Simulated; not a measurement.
## Molecular dynamics, with input and output: Ge₂H₄Cl₄ (part 1 of 5)

Ge₂H₄Cl₄, computed with RKS PBE/def2-SVP.

It belongs to a series of runs on one base structure; here: dynamics from the highest image of the converged band. Figures and captions count atoms from 1; the log counts them from 0 in places.

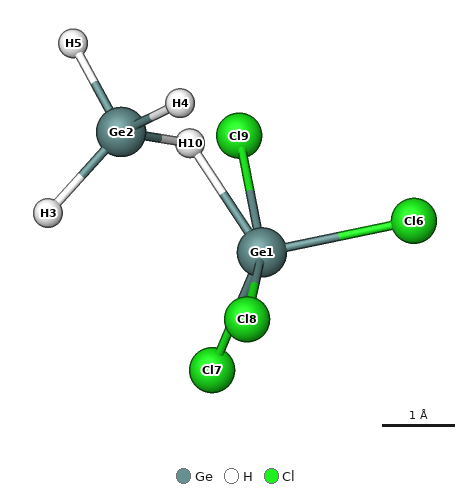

The input geometry (ball-and-stick view, seen at a tilt; atoms are numbered from 1 in the order of the input). Sticks mark near contacts. Bond lengths as drawn: Cl–Ge 2.16 to 2.53 Å and Ge–H 1.54 to 1.85 Å.

Input
```yaml
crystal:
  periodic: [false, false, false]
  atoms:
    - { symbol: Ge, position_ang: [0.24739, 0.441191, 0.045917] }
    - { symbol: Ge, position_ang: [0.036033, -0.075051, 2.841779] }
    - { symbol: H, position_ang: [-1.503701, -0.129549, 2.857155] }
    - { symbol: H, position_ang: [0.729409, -1.450526, 2.841897] }
    - { symbol: H, position_ang: [0.58148, 0.841028, 3.974781] }
    - { symbol: Cl, position_ang: [1.973149, -0.12746, -1.128553] }
    - { symbol: Cl, position_ang: [-1.277187, 1.670232, -0.870319] }
    - { symbol: Cl, position_ang: [-0.818917, -1.517952, 0.06104] }
    - { symbol: Cl, position_ang: [1.465491, 2.492148, 0.889015] }
    - { symbol: H, position_ang: [0.740552, 1.130336, 1.689691] }
basis:
  gaussian: { orbitals: def2-SVP }
hamiltonian:
  xc: pbe
md:
  timestep: 0.5
  n_steps: 200
  ensemble: nve
  temperature: 100.0
  initial_velocities: maxwell_boltzmann
  seed: 2288
```

Command:
```bash
dft run input.yaml --threads 4 --pin off --max-ram 5120MiB --backend cpu --events-out ev --progress --plain --runs-dir out
```

Log
```
Engine: dft, aarch64-unknown-linux-gnu
Functional definition: PBE
  parameter kappa = 0.804
  parameter beta = 0.06672455060314922
  exchange = pbe_x(kappa = kappa, mu = beta*pi^2/3)
  correlation = pbe_c(beta = beta)
1714 factors; their error is unknown
mean field evaluation 1: about -163124.3848 eV, gradient 3.7e1 eV
mean field evaluation 2: about -163118.0715 eV, gradient 6.5e1 eV
mean field evaluation 4: about -163126.5462 eV, gradient 3.1e0 eV
mean field evaluation 8: about -163126.4658 eV, gradient 9.2e-2 eV
mean field evaluation 16: about -163126.4658 eV, gradient 1.6e-5 eV
mean field -163126.46579252 eV, -5994.7870467853 hartree, gradient 1.6e-5 eV, S^2 0.000000; 0 other end points of the search recorded, 0 dependent functions left out
the calculation of the forces begins
reference -163126.46582944 eV, -5994.7870481421 hartree; 68, 68 occupied and 88, 88 virtual orbitals, 1714 factors
md step     0: t =     0.00 fs  T =   100.0 K  F+E_penalty+E_count = -163126.46579252 eV  E_kin = 0.103408 eV  conserved = -163126.36238452 eV  (28 SCF iters)
these checks for a lower state are left out or cut short: starts, cluster_reference, orbital_swaps, neighbouring_geometries, increment
1714 factors; their error is unknown
mean field -163126.46505242 eV, -5994.7870195871 hartree, gradient 1.8e-5 eV, S^2 0.000000; 0 other end points of the search recorded, 0 dependent functions left out
the calculation of the forces begins
reference -163126.46508933 eV, -5994.7870209437 hartree; 68, 68 occupied and 88, 88 virtual orbitals, 1714 factors
md step     1: t =     0.50 fs  T =    99.3 K  F+E_penalty+E_count = -163126.46505242 eV  E_kin = 0.102672 eV  conserved = -163126.36238002 eV  (30 SCF iters)
[... from here on the SCF iterations and repeated set-up lines of each step are left out, up to the last step ...]
md step     2: t =     1.00 fs  T =    97.3 K  F+E_penalty+E_count = -163126.46297966 eV  E_kin = 0.100617 eV  conserved = -163126.36236316 eV  (30 SCF iters)
md step     3: t =     1.50 fs  T =    94.3 K  F+E_penalty+E_count = -163126.45984121 eV  E_kin = 0.097504 eV  conserved = -163126.36233770 eV  (30 SCF iters)
md step     4: t =     2.00 fs  T =    90.6 K  F+E_penalty+E_count = -163126.45604330 eV  E_kin = 0.093736 eV  conserved = -163126.36230707 eV  (30 SCF iters)
md step     5: t =     2.50 fs  T =    86.8 K  F+E_penalty+E_count = -163126.45207359 eV  E_kin = 0.089798 eV  conserved = -163126.36227587 eV  (30 SCF iters)
md step     6: t =     3.00 fs  T =    83.3 K  F+E_penalty+E_count = -163126.44842792 eV  E_kin = 0.086180 eV  conserved = -163126.36224817 eV  (29 SCF iters)
md step     7: t =     3.50 fs  T =    80.6 K  F+E_penalty+E_count = -163126.44553937 eV  E_kin = 0.083310 eV  conserved = -163126.36222892 eV  (30 SCF iters)
md step     8: t =     4.00 fs  T =    78.8 K  F+E_penalty+E_count = -163126.44371434 eV  E_kin = 0.081494 eV  conserved = -163126.36222013 eV  (30 SCF iters)
md step     9: t =     4.50 fs  T =    78.2 K  F+E_penalty+E_count = -163126.44309616 eV  E_kin = 0.080874 eV  conserved = -163126.36222193 eV  (30 SCF iters)
md step    10: t =     5.00 fs  T =    78.7 K  F+E_penalty+E_count = -163126.44365717 eV  E_kin = 0.081424 eV  conserved = -163126.36223334 eV  (30 SCF iters)
md step    11: t =     5.50 fs  T =    80.2 K  F+E_penalty+E_count = -163126.44521823 eV  E_kin = 0.082967 eV  conserved = -163126.36225110 eV  (29 SCF iters)
md step    12: t =     6.00 fs  T =    82.4 K  F+E_penalty+E_count = -163126.44749570 eV  E_kin = 0.085224 eV  conserved = -163126.36227179 eV  (30 SCF iters)
md step    13: t =     6.50 fs  T =    85.0 K  F+E_penalty+E_count = -163126.45016036 eV  E_kin = 0.087869 eV  conserved = -163126.36229100 eV  (29 SCF iters)
md step    14: t =     7.00 fs  T =    87.6 K  F+E_penalty+E_count = -163126.45290362 eV  E_kin = 0.090598 eV  conserved = -163126.36230538 eV  (30 SCF iters)
md step    15: t =     7.50 fs  T =    90.1 K  F+E_penalty+E_count = -163126.45549517 eV  E_kin = 0.093183 eV  conserved = -163126.36231178 eV  (29 SCF iters)
md step    16: t =     8.00 fs  T =    92.4 K  F+E_penalty+E_count = -163126.45782953 eV  E_kin = 0.095521 eV  conserved = -163126.36230855 eV  (30 SCF iters)
md step    17: t =     8.50 fs  T =    94.4 K  F+E_penalty+E_count = -163126.45995344 eV  E_kin = 0.097658 eV  conserved = -163126.36229564 eV  (31 SCF iters)
md step    18: t =     9.00 fs  T =    96.5 K  F+E_penalty+E_count = -163126.46207260 eV  E_kin = 0.099798 eV  conserved = -163126.36227428 eV  (28 SCF iters)
md step    19: t =     9.50 fs  T =    98.9 K  F+E_penalty+E_count = -163126.46453650 eV  E_kin = 0.102291 eV  conserved = -163126.36224510 eV  (31 SCF iters)
md step    20: t =    10.00 fs  T =   102.1 K  F+E_penalty+E_count = -163126.46781014 eV  E_kin = 0.105598 eV  conserved = -163126.36221175 eV  (31 SCF iters)
md step    21: t =    10.50 fs  T =   106.6 K  F+E_penalty+E_count = -163126.47242411 eV  E_kin = 0.110246 eV  conserved = -163126.36217788 eV  (31 SCF iters)
md step    22: t =    11.00 fs  T =   112.9 K  F+E_penalty+E_count = -163126.47891812 eV  E_kin = 0.116771 eV  conserved = -163126.36214723 eV  (31 SCF iters)
md step    23: t =    11.50 fs  T =   121.5 K  F+E_penalty+E_count = -163126.48778157 eV  E_kin = 0.125658 eV  conserved = -163126.36212353 eV  (29 SCF iters)
md step    24: t =    12.00 fs  T =   132.8 K  F+E_penalty+E_count = -163126.49939788 eV  E_kin = 0.137289 eV  conserved = -163126.36210889 eV  (29 SCF iters)
md step    25: t =    12.50 fs  T =   146.9 K  F+E_penalty+E_count = -163126.51400427 eV  E_kin = 0.151898 eV  conserved = -163126.36210652 eV  (29 SCF iters)
md step    26: t =    13.00 fs  T =   164.0 K  F+E_penalty+E_count = -163126.53166007 eV  E_kin = 0.169543 eV  conserved = -163126.36211689 eV  (28 SCF iters)
md step    27: t =    13.50 fs  T =   183.8 K  F+E_penalty+E_count = -163126.55223536 eV  E_kin = 0.190094 eV  conserved = -163126.36214114 eV  (29 SCF iters)
md step    28: t =    14.00 fs  T =   206.2 K  F+E_penalty+E_count = -163126.57540110 eV  E_kin = 0.213220 eV  conserved = -163126.36218070 eV  (29 SCF iters)
md step    29: t =    14.50 fs  T =   230.5 K  F+E_penalty+E_count = -163126.60061439 eV  E_kin = 0.238375 eV  conserved = -163126.36223916 eV  (29 SCF iters)
md step    30: t =    15.00 fs  T =   256.0 K  F+E_penalty+E_count = -163126.62708103 eV  E_kin = 0.264759 eV  conserved = -163126.36232209 eV  (29 SCF iters)
md step    31: t =    15.50 fs  T =   281.7 K  F+E_penalty+E_count = -163126.65369168 eV  E_kin = 0.291255 eV  conserved = -163126.36243681 eV  (28 SCF iters)
md step    32: t =    16.00 fs  T =   305.9 K  F+E_penalty+E_count = -163126.67894263 eV  E_kin = 0.316354 eV  conserved = -163126.36258837 eV  (28 SCF iters)
md step    33: t =    16.50 fs  T =   327.0 K  F+E_penalty+E_count = -163126.70089164 eV  E_kin = 0.338119 eV  conserved = -163126.36277244 eV  (26 SCF iters)
md step    34: t =    17.00 fs  T =   342.6 K  F+E_penalty+E_count = -163126.71725427 eV  E_kin = 0.354289 eV  conserved = -163126.36296502 eV  (26 SCF iters)
md step    35: t =    17.50 fs  T =   350.7 K  F+E_penalty+E_count = -163126.72579529 eV  E_kin = 0.362683 eV  conserved = -163126.36311201 eV  (26 SCF iters)
md step    36: t =    18.00 fs  T =   350.1 K  F+E_penalty+E_count = -163126.72515363 eV  E_kin = 0.362025 eV  conserved = -163126.36312860 eV  (27 SCF iters)
md step    37: t =    18.50 fs  T =   341.5 K  F+E_penalty+E_count = -163126.71605575 eV  E_kin = 0.353127 eV  conserved = -163126.36292905 eV  (27 SCF iters)
md step    38: t =    19.00 fs  T =   328.7 K  F+E_penalty+E_count = -163126.70244548 eV  E_kin = 0.339951 eV  conserved = -163126.36249489 eV  (27 SCF iters)
md step    39: t =    19.50 fs  T =   318.8 K  F+E_penalty+E_count = -163126.69157665 eV  E_kin = 0.329636 eV  conserved = -163126.36194036 eV  (27 SCF iters)
md step    40: t =    20.00 fs  T =   319.8 K  F+E_penalty+E_count = -163126.69216060 eV  E_kin = 0.330650 eV  conserved = -163126.36151042 eV  (27 SCF iters)
md step    41: t =    20.50 fs  T =   337.8 K  F+E_penalty+E_count = -163126.71072678 eV  E_kin = 0.349275 eV  conserved = -163126.36145172 eV  (27 SCF iters)
md step    42: t =    21.00 fs  T =   373.5 K  F+E_penalty+E_count = -163126.74808152 eV  E_kin = 0.386247 eV  conserved = -163126.36183429 eV  (27 SCF iters)
md step    43: t =    21.50 fs  T =   421.5 K  F+E_penalty+E_count = -163126.79835519 eV  E_kin = 0.435865 eV  conserved = -163126.36249025 eV  (27 SCF iters)
md step    44: t =    22.00 fs  T =   472.2 K  F+E_penalty+E_count = -163126.85147252 eV  E_kin = 0.488339 eV  conserved = -163126.36313371 eV  (27 SCF iters)
md step    45: t =    22.50 fs  T =   516.2 K  F+E_penalty+E_count = -163126.89736546 eV  E_kin = 0.533823 eV  conserved = -163126.36354289 eV  (26 SCF iters)
md step    46: t =    23.00 fs  T =   547.1 K  F+E_penalty+E_count = -163126.92935044 eV  E_kin = 0.565702 eV  conserved = -163126.36364819 eV  (27 SCF iters)
md step    47: t =    23.50 fs  T =   562.6 K  F+E_penalty+E_count = -163126.94531669 eV  E_kin = 0.581812 eV  conserved = -163126.36350446 eV  (26 SCF iters)
md step    48: t =    24.00 fs  T =   564.6 K  F+E_penalty+E_count = -163126.94703964 eV  E_kin = 0.583824 eV  conserved = -163126.36321580 eV  (26 SCF iters)
md step    49: t =    24.50 fs  T =   556.8 K  F+E_penalty+E_count = -163126.93868215 eV  E_kin = 0.575805 eV  conserved = -163126.36287712 eV  (26 SCF iters)
md step    50: t =    25.00 fs  T =   544.3 K  F+E_penalty+E_count = -163126.92535527 eV  E_kin = 0.562805 eV  conserved = -163126.36255045 eV  (26 SCF iters)
md step    51: t =    25.50 fs  T =   531.7 K  F+E_penalty+E_count = -163126.91211819 eV  E_kin = 0.549849 eV  conserved = -163126.36226898 eV  (26 SCF iters)
md step    52: t =    26.00 fs  T =   523.5 K  F+E_penalty+E_count = -163126.90341798 eV  E_kin = 0.541372 eV  conserved = -163126.36204627 eV  (26 SCF iters)
md step    53: t =    26.50 fs  T =   523.1 K  F+E_penalty+E_count = -163126.90282792 eV  E_kin = 0.540941 eV  conserved = -163126.36188692 eV  (27 SCF iters)
md step    54: t =    27.00 fs  T =   533.0 K  F+E_penalty+E_count = -163126.91292806 eV  E_kin = 0.551133 eV  conserved = -163126.36179545 eV  (27 SCF iters)
md step    55: t =    27.50 fs  T =   554.5 K  F+E_penalty+E_count = -163126.93521266 eV  E_kin = 0.573432 eV  conserved = -163126.36178027 eV  (26 SCF iters)
md step    56: t =    28.00 fs  T =   588.1 K  F+E_penalty+E_count = -163126.96996053 eV  E_kin = 0.608108 eV  conserved = -163126.36185247 eV  (26 SCF iters)
md step    57: t =    28.50 fs  T =   632.5 K  F+E_penalty+E_count = -163127.01605654 eV  E_kin = 0.654030 eV  conserved = -163126.36202695 eV  (26 SCF iters)
md step    58: t =    29.00 fs  T =   685.1 K  F+E_penalty+E_count = -163127.07078380 eV  E_kin = 0.708467 eV  conserved = -163126.36231635 eV  (27 SCF iters)
md step    59: t =    29.50 fs  T =   741.7 K  F+E_penalty+E_count = -163127.12967947 eV  E_kin = 0.766962 eV  conserved = -163126.36271791 eV  (27 SCF iters)
md step    60: t =    30.00 fs  T =   796.3 K  F+E_penalty+E_count = -163127.18663701 eV  E_kin = 0.823441 eV  conserved = -163126.36319610 eV  (26 SCF iters)
md step    61: t =    30.50 fs  T =   842.2 K  F+E_penalty+E_count = -163127.23452685 eV  E_kin = 0.870866 eV  conserved = -163126.36366083 eV  (26 SCF iters)
md step    62: t =    31.00 fs  T =   872.9 K  F+E_penalty+E_count = -163127.26663784 eV  E_kin = 0.902681 eV  conserved = -163126.36395635 eV  (25 SCF iters)
md step    63: t =    31.50 fs  T =   885.0 K  F+E_penalty+E_count = -163127.27903024 eV  E_kin = 0.915134 eV  conserved = -163126.36389672 eV  (25 SCF iters)
md step    64: t =    32.00 fs  T =   879.9 K  F+E_penalty+E_count = -163127.27323148 eV  E_kin = 0.909865 eV  conserved = -163126.36336624 eV  (25 SCF iters)
md step    65: t =    32.50 fs  T =   865.8 K  F+E_penalty+E_count = -163127.25772921 eV  E_kin = 0.895259 eV  conserved = -163126.36246974 eV  (25 SCF iters)
md step    66: t =    33.00 fs  T =   855.4 K  F+E_penalty+E_count = -163127.24617656 eV  E_kin = 0.884583 eV  conserved = -163126.36159336 eV  (25 SCF iters)
md step    67: t =    33.50 fs  T =   861.1 K  F+E_penalty+E_count = -163127.25163578 eV  E_kin = 0.890414 eV  conserved = -163126.36122170 eV  (25 SCF iters)
md step    68: t =    34.00 fs  T =   887.8 K  F+E_penalty+E_count = -163127.27960036 eV  E_kin = 0.918019 eV  conserved = -163126.36158109 eV  (25 SCF iters)
md step    69: t =    34.50 fs  T =   930.6 K  F+E_penalty+E_count = -163127.32478956 eV  E_kin = 0.962340 eV  conserved = -163126.36244933 eV  (25 SCF iters)
md step    70: t =    35.00 fs  T =   977.6 K  F+E_penalty+E_count = -163127.37430866 eV  E_kin = 1.010961 eV  conserved = -163126.36334798 eV  (25 SCF iters)
md step    71: t =    35.50 fs  T =  1016.0 K  F+E_penalty+E_count = -163127.41455172 eV  E_kin = 1.050655 eV  conserved = -163126.36389649 eV  (25 SCF iters)
md step    72: t =    36.00 fs  T =  1037.5 K  F+E_penalty+E_count = -163127.43689479 eV  E_kin = 1.072906 eV  conserved = -163126.36398897 eV  (25 SCF iters)
md step    73: t =    36.50 fs  T =  1040.3 K  F+E_penalty+E_count = -163127.43951215 eV  E_kin = 1.075781 eV  conserved = -163126.36373105 eV  (25 SCF iters)
md step    74: t =    37.00 fs  T =  1027.7 K  F+E_penalty+E_count = -163127.42600997 eV  E_kin = 1.062711 eV  conserved = -163126.36329857 eV  (25 SCF iters)
md step    75: t =    37.50 fs  T =  1005.8 K  F+E_penalty+E_count = -163127.40288583 eV  E_kin = 1.040051 eV  conserved = -163126.36283527 eV  (25 SCF iters)
md step    76: t =    38.00 fs  T =   981.4 K  F+E_penalty+E_count = -163127.37731364 eV  E_kin = 1.014887 eV  conserved = -163126.36242629 eV  (25 SCF iters)
md step    77: t =    38.50 fs  T =   960.9 K  F+E_penalty+E_count = -163127.35575729 eV  E_kin = 0.993649 eV  conserved = -163126.36210876 eV  (25 SCF iters)
md step    78: t =    39.00 fs  T =   949.1 K  F+E_penalty+E_count = -163127.34330796 eV  E_kin = 0.981414 eV  conserved = -163126.36189395 eV  (25 SCF iters)
md step    79: t =    39.50 fs  T =   949.3 K  F+E_penalty+E_count = -163127.34343959 eV  E_kin = 0.981656 eV  conserved = -163126.36178406 eV  (25 SCF iters)
md step    80: t =    40.00 fs  T =   963.3 K  F+E_penalty+E_count = -163127.35792209 eV  E_kin = 0.996139 eV  conserved = -163126.36178347 eV  (25 SCF iters)
md step    81: t =    40.50 fs  T =   991.1 K  F+E_penalty+E_count = -163127.38672922 eV  E_kin = 1.024825 eV  conserved = -163126.36190374 eV  (28 SCF iters)
md step    82: t =    41.00 fs  T =  1030.6 K  F+E_penalty+E_count = -163127.42787934 eV  E_kin = 1.065720 eV  conserved = -163126.36215908 eV  (25 SCF iters)
md step    83: t =    41.50 fs  T =  1078.0 K  F+E_penalty+E_count = -163127.47725795 eV  E_kin = 1.114700 eV  conserved = -163126.36255750 eV  (25 SCF iters)
md step    84: t =    42.00 fs  T =  1127.1 K  F+E_penalty+E_count = -163127.52857513 eV  E_kin = 1.165494 eV  conserved = -163126.36308154 eV  (25 SCF iters)
md step    85: t =    42.50 fs  T =  1170.2 K  F+E_penalty+E_count = -163127.57375524 eV  E_kin = 1.210096 eV  conserved = -163126.36365949 eV  (25 SCF iters)
md step    86: t =    43.00 fs  T =  1199.2 K  F+E_penalty+E_count = -163127.60417495 eV  E_kin = 1.240038 eV  conserved = -163126.36413649 eV  (25 SCF iters)
md step    87: t =    43.50 fs  T =  1207.7 K  F+E_penalty+E_count = -163127.61311242 eV  E_kin = 1.248832 eV  conserved = -163126.36428015 eV  (25 SCF iters)
md step    88: t =    44.00 fs  T =  1194.6 K  F+E_penalty+E_count = -163127.59922509 eV  E_kin = 1.235356 eV  conserved = -163126.36386937 eV  (25 SCF iters)
md step    89: t =    44.50 fs  T =  1167.0 K  F+E_penalty+E_count = -163127.56962349 eV  E_kin = 1.206738 eV  conserved = -163126.36288583 eV  (25 SCF iters)
md step    90: t =    45.00 fs  T =  1139.2 K  F+E_penalty+E_count = -163127.53974447 eV  E_kin = 1.178051 eV  conserved = -163126.36169308 eV  (25 SCF iters)
md step    91: t =    45.50 fs  T =  1128.3 K  F+E_penalty+E_count = -163127.52768309 eV  E_kin = 1.166740 eV  conserved = -163126.36094355 eV  (25 SCF iters)
md step    92: t =    46.00 fs  T =  1144.5 K  F+E_penalty+E_count = -163127.54462624 eV  E_kin = 1.183506 eV  conserved = -163126.36112055 eV  (25 SCF iters)
md step    93: t =    46.50 fs  T =  1185.4 K  F+E_penalty+E_count = -163127.58793370 eV  E_kin = 1.225821 eV  conserved = -163126.36211271 eV  (25 SCF iters)
md step    94: t =    47.00 fs  T =  1237.2 K  F+E_penalty+E_count = -163127.64272689 eV  E_kin = 1.279414 eV  conserved = -163126.36331326 eV  (25 SCF iters)
md step    95: t =    47.50 fs  T =  1282.8 K  F+E_penalty+E_count = -163127.69061146 eV  E_kin = 1.326482 eV  conserved = -163126.36412896 eV  (25 SCF iters)
md step    96: t =    48.00 fs  T =  1309.6 K  F+E_penalty+E_count = -163127.71851477 eV  E_kin = 1.354183 eV  conserved = -163126.36433167 eV  (25 SCF iters)
md step    97: t =    48.50 fs  T =  1313.6 K  F+E_penalty+E_count = -163127.72244219 eV  E_kin = 1.358409 eV  conserved = -163126.36403305 eV  (25 SCF iters)
md step    98: t =    49.00 fs  T =  1298.5 K  F+E_penalty+E_count = -163127.70619175 eV  E_kin = 1.342717 eV  conserved = -163126.36347489 eV  (25 SCF iters)
md step    99: t =    49.50 fs  T =  1271.7 K  F+E_penalty+E_count = -163127.67788434 eV  E_kin = 1.315014 eV  conserved = -163126.36286990 eV  (25 SCF iters)
md step   100: t =    50.00 fs  T =  1242.0 K  F+E_penalty+E_count = -163127.64671132 eV  E_kin = 1.284365 eV  conserved = -163126.36234623 eV  (25 SCF iters)
md step   101: t =    50.50 fs  T =  1217.4 K  F+E_penalty+E_count = -163127.62084108 eV  E_kin = 1.258880 eV  conserved = -163126.36196095 eV  (25 SCF iters)
md step   102: t =    51.00 fs  T =  1203.7 K  F+E_penalty+E_count = -163127.60641140 eV  E_kin = 1.244685 eV  conserved = -163126.36172640 eV  (25 SCF iters)
md step   103: t =    51.50 fs  T =  1204.5 K  F+E_penalty+E_count = -163127.60721376 eV  E_kin = 1.245574 eV  conserved = -163126.36163932 eV  (25 SCF iters)
md step   104: t =    52.00 fs  T =  1221.4 K  F+E_penalty+E_count = -163127.62467745 eV  E_kin = 1.262984 eV  conserved = -163126.36169384 eV  (28 SCF iters)
md step   105: t =    52.50 fs  T =  1253.3 K  F+E_penalty+E_count = -163127.65792440 eV  E_kin = 1.296035 eV  conserved = -163126.36188965 eV  (25 SCF iters)
md step   106: t =    53.00 fs  T =  1297.3 K  F+E_penalty+E_count = -163127.70378787 eV  E_kin = 1.341558 eV  conserved = -163126.36222991 eV  (25 SCF iters)
md step   107: t =    53.50 fs  T =  1348.2 K  F+E_penalty+E_count = -163127.75682386 eV  E_kin = 1.394114 eV  conserved = -163126.36271029 eV  (25 SCF iters)
md step   108: t =    54.00 fs  T =  1398.5 K  F+E_penalty+E_count = -163127.80948035 eV  E_kin = 1.446182 eV  conserved = -163126.36329834 eV  (25 SCF iters)
md step   109: t =    54.50 fs  T =  1439.8 K  F+E_penalty+E_count = -163127.85274264 eV  E_kin = 1.488841 eV  conserved = -163126.36390193 eV  (25 SCF iters)
md step   110: t =    55.00 fs  T =  1463.5 K  F+E_penalty+E_count = -163127.87769536 eV  E_kin = 1.513351 eV  conserved = -163126.36434441 eV  (25 SCF iters)
md step   111: t =    55.50 fs  T =  1464.0 K  F+E_penalty+E_count = -163127.87830648 eV  E_kin = 1.513924 eV  conserved = -163126.36438244 eV  (25 SCF iters)
```

Timing: the PBE/def2-SVP dynamics run behind this (10 atoms in its input) took 8.6 min on 4 threads of Arm Neoverse V1, with a peak memory of 0.28 GiB. The host was shared, so the time is rough. The program was a development build.
